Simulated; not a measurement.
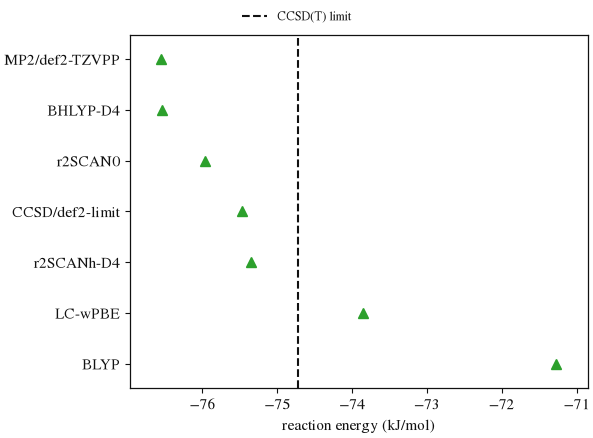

Electronic reaction energy of CH₅AlS ([CH3][AlH][SH]) + SiH₃SeBr ([SeH][SiH2]Br) → CH₄AlBrS ([CH3][Al]([SH])[Br]) + SiH₄Se ([SiH3][SeH]) (SMILES in brackets) at several levels (functionals in def2-TZVPP unless a basis is named), isolated molecules at PBE0-D4 triple-zeta geometries, minima by their frequencies, no zero-point or thermal terms. The line is frozen-core CCSD(T) at the basis limit (MP2 extrapolated from triple and quadruple zeta, plus CCSD(T) less MP2 in a smaller set). No dispersion term is added to r2SCAN0, LC-wPBE and BLYP. The distance of MP2/def2-TZVPP to the limit includes basis error.

### What range do the values span, the line included?

From −76.6 kJ/mol (MP2/def2-TZVPP) to −71.3 kJ/mol (BLYP).

### Give the values.

```
          level  kJ/mol  less CCSD(T) limit
 MP2/def2-TZVPP   −76.6                −1.8
       BHLYP-D4   −76.5                −1.8
        r2SCAN0   −76.0                −1.2
CCSD/def2-limit   −75.5                −0.8
     r2SCANh-D4   −75.4                −0.6
        LC-wPBE   −73.8                 0.9
           BLYP   −71.3                 3.5
  CCSD(T) limit   −74.7                 0.0
```

Known limits of this run: no scalar relativity up to krypton; outer-core shells are correlated without core-valence functions, which makes the correlated values less sure.
